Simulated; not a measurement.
# Is the response still linear at 0.35 V/Å? 1T-HfSSe bilayer, AA

The dipole of a slab grows in proportion to a weak field along its normal. Does the weak-field slope carry to a strong field?

How it was computed: unnamed code, plane waves with PAW datasets (the program's set soft_2), PBE-D3(BJ); atoms held at their relaxed places, 18 Å of vacuum, dipole correction, cell area 11.65 Å², 18×18 k-points, smearing 0.02585 eV. Without field the slab has a gap of 0.64 eV.

| run | field (V/Å) | dipole (e·Å) |
| --- | --- | --- |
| run 1 | −0.10 | −0.06489 |
| run 2 | 0.00 | −0.00056 |
| run 3 | 0.10 | 0.06379 |
| run 4 | 0.35 | ? |

Q: Estimate the withheld value from the rows shown.

A least-squares line through the 3 rows shown has slope 0.643400 and intercept −0.000553; no row lies more than 0.00001 e·Å off it. A perfect conductor with that slope would be 180.95 × 0.64340 / 11.65 = 9.99 Å thick. At 0.35 it gives 0.643400 × 0.35 + (−0.000553) = 0.22464 e·Å, beyond the rows fitted. Rounding and scatter of the rows alone allow about ±0.00002 e·Å there.

The run itself gives 0.22493 e·Å: a miss of +0.00029 e·Å. That is under 1 % of the induced dipole, so the response is still linear.

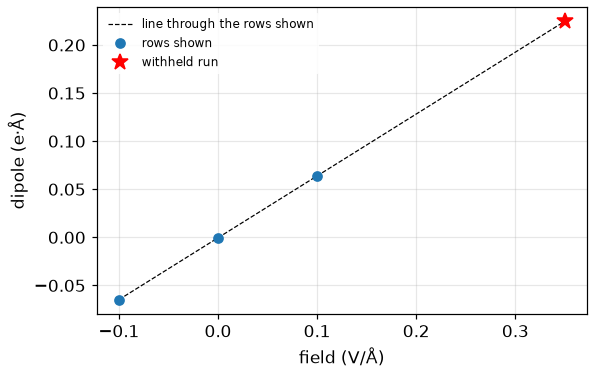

The fit and the withheld run.

**Limits.** Ions are held, so this is the electronic response. Of the series that stay linear within 1 %, this collection keeps about one in seven, and it keeps all that bend. Spin-orbit coupling is left out, which changes the bands of elements this heavy.

Wall times in the study that this comes from, which may hold more runs than are used here (HfSeS, 6 atoms, cutoff 420 eV), all on 4 threads of AMD EPYC 9R14 (Zen 4), shared host:

| run | level | k-mesh | runs | wall time |
| --- | --- | --- | --- | --- |
| cell relaxation | PBE-D3(BJ) | 12×12×1 | 1 | 89 s |
| SCF, bands and DOS | PBE-D3(BJ) | 18×18×1 | 2 | 32 to 40 s each |
| SCF and bands | PBE-D3(BJ) | 18×18×1 | 4 | 21 to 25 s each |
| SCF and bands | PBE, spin-orbit | 12×12×1 | 2 | 93 to 97 s each |
